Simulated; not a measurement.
**CHFGaN (charge −1): single-point calculation**

The run: single-point calculation of CHFGaN, charge −1, multiplicity 2. Method and program: r2SCAN/def2-TZVP, UKS.

The geometry was optimised with PBE0/def2-SVP.

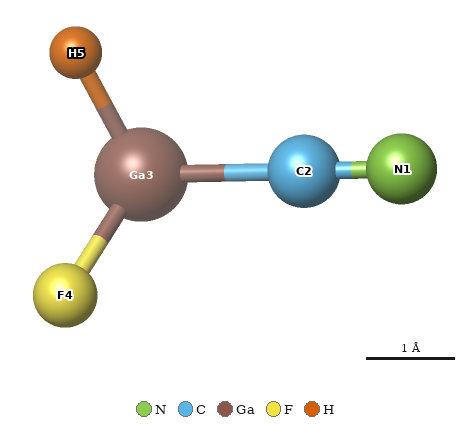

The input geometry (ball-and-stick view, seen at a tilt; atoms are numbered from 1 in the order of the input). Sticks mark near contacts. Bond lengths as drawn: C–Ga 2.04 Å, C–N 1.17 Å, F–Ga 1.81 Å and Ga–H 1.61 Å.

Summary

```tsv
quantity	value
outcome	converged
total energy	−2118.209250 hartree
basis functions	147
⟨S²⟩	0.753
SCF solution under orbital rotations	stable
hardware	1 thread of Arm Neoverse V1, 24 GiB of memory available, shared host
wall time	16 s
peak memory	0.21 GiB
```

Input
```yaml
basis:
  gaussian: {orbitals: def2-TZVP}
crystal:
  periodic: [false, false, false]
  atoms:
    - {symbol: N, position_ang: [1.168188, -1.587104, 1.372659]}
    - {symbol: C, position_ang: [0.655751, -0.840026, 0.637234]}
    - {symbol: Ga, position_ang: [-0.059479, 0.413017, -0.801593]}
    - {symbol: F, position_ang: [-1.819242, 0.006650, -0.964684]}
    - {symbol: H, position_ang: [0.104583, 1.933763, -0.285016]}
total_charge: -1
magnetization: {spin_polarized: true, initial_magnetization: 1}
hamiltonian: {xc: {name: r2SCAN}}
```

Run as:
```bash
dft run run.yaml --threads 1 --pin off --max-ram 3480MiB --events-out events.jsonl --progress --plain --runs-dir runs
```

Log
```
Functional definition: r2SCAN
  name "r2SCAN"
  parameter k0 = 0.174
  parameter k1 = 0.065
  parameter a1 = 4.9479
  exchange = r2scan_x(k0 = k0, k1 = k1, a1 = a1)
  correlation = r2scan_c
903 factors; their error is unknown
mean field evaluation 1: about -57635.7669 eV, gradient 3.2e1 eV
mean field evaluation 2: about -57622.1176 eV, gradient 6.5e1 eV
mean field evaluation 4: about -57639.3145 eV, gradient 5.4e0 eV
mean field evaluation 8: about -57639.4258 eV, gradient 2.0e-1 eV
mean field evaluation 16: about -57639.4100 eV, gradient 9.5e-4 eV
mean field -57639.41004596 eV, -2118.2092497937 hartree, gradient 1.2e-5 eV, S^2 0.752964; 0 other end points of the search recorded, 0 dependent functions left out
reference -57639.41005915 eV, -2118.2092502783 hartree; 28, 27 occupied and 119, 120 virtual orbitals, 903 factors
Total energy: -57639.41005915 eV, -2118.2092502783 hartree
```
